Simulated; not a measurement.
# Electron bands of PtSe₂ by PBEsol and HSE06

A single layer of PtSe₂ with a hexagonal cell, 2.6 Å from its lowest to its highest nuclei; a = 3.703 Å in the plane. The same cell and path were run with PBEsol and HSE06. Each set has its zero at its own valence-band top.

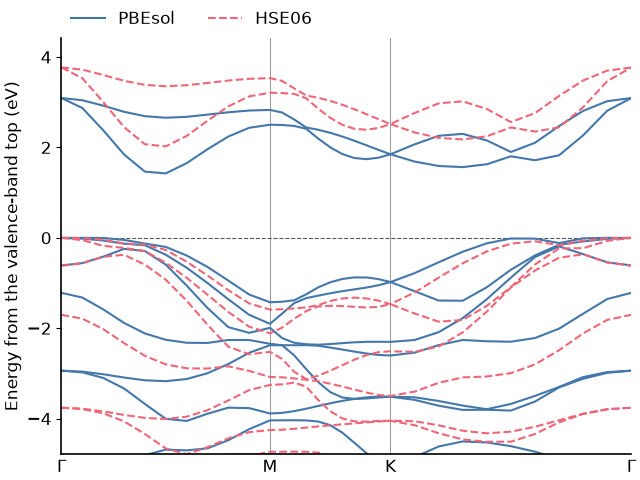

| functional | gap on the path (eV) | smallest vertical gap (eV) | valence top | conduction bottom |
| --- | --- | --- | --- | --- |
| PBEsol | 1.42 | 1.59 | between Γ and K (about 10 % of the way from Γ) | between Γ and M (about 50 % of the way from Γ) |
| HSE06 | 2.02 | 2.22 | Γ | between Γ and M (about 50 % of the way from Γ) |

HSE06 gives the widest gap on this path, 2.02 eV, and PBEsol the narrowest, 1.42 eV: 0.60 eV apart. The place of a band edge changes with the functional, as the table shows. Spin–orbit coupling is left out.

Values given without a source come from calculations.

Run times and hardware (SCF and bands, PtSe2, 3 atoms, cutoff 420 eV), all on 12 threads of Intel Xeon 6975P-C (Granite Rapids), shared host:

| level | k-mesh | wall time |
| --- | --- | --- |
| PBEsol | 12×12×1 | 23 s |
| HSE06 | 6×6×1 | 2.3 min |
